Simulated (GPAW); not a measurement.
# Deformation density of monolayer PtS₂

Monolayer PtS₂, with a = 3.574 Å in the plane. The map shows the electron density less that of free, spherical, neutral atoms set at the same places, in a plane through a Pt atom and its nearest S neighbour. It comes from a density by PBE in GPAW (a 600 eV cutoff and 9 × 9 × 1 k-points). The geometry is the one relaxed with PBE. Green marks more electrons than in the free atoms, pink fewer; grey discs hide the 0.65 Å about each nucleus in or near the plane. Values under −0.35 e/Å³, found near nuclei, share the last colour.

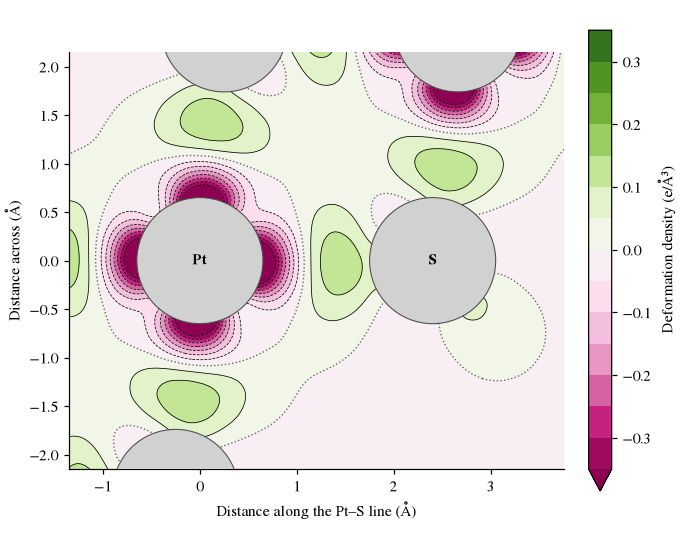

## Questions

1. Does electron density gather or thin out halfway between Pt and S?
2. By how much does the density change from one colour step to the next?

## Answers

1. It gathers: the map stands at 0.097 e/Å³ there.
2. By 0.05 e/Å³.

Such a ridge between two nuclei is what a covalent bond looks like: electrons are shared there. Summed over the region nearest to each atom, the charges are S −0.11 e and Pt +0.23 e (positive: electrons lost). Charges counted in this way are much smaller than oxidation numbers. In the whole cell, more than half an ångström from the nuclei, the deformation density runs from −0.822 to 0.298 e/Å³.

Values given without a source come from calculations.

Measured cost: 18 s on 4 MPI ranks of Arm Neoverse N1, shared host (GPAW, SCF and density, PBE, PtS2, 3 atoms, k-mesh 9×9×1, cutoff 600 eV).
